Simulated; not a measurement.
# Layer-resolved density of states of Fe(111)

The density of states of Fe(111), projected onto the atoms of each layer (PBE-D3(BJ), 18 × 18 k-points in the plane). Symbols along the top name the layers, the dashed line is the Fermi level. The brightest or darkest 1 % of values share one colour.

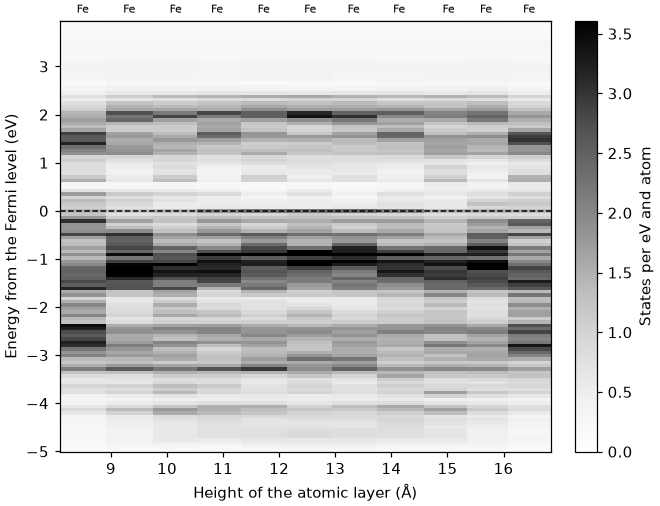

Within 1 eV of the Fermi level the lowest layer holds 1.38 states per eV and atom, the topmost 1.33 and the middle one 1.33. Near the lower face the layers keep the bulk's spacing, near the upper one they are relaxed.

Unless a measurement is named, the values are calculated.

Cost of the run (SCF and DOS, PBE-D3(BJ), spin-polarised, Fe, 11 atoms, k-mesh 18×18×1, cutoff 420 eV): 1.9 min of wall time on 8 threads of Intel Xeon at 2.60GHz (Ice Lake), shared host.
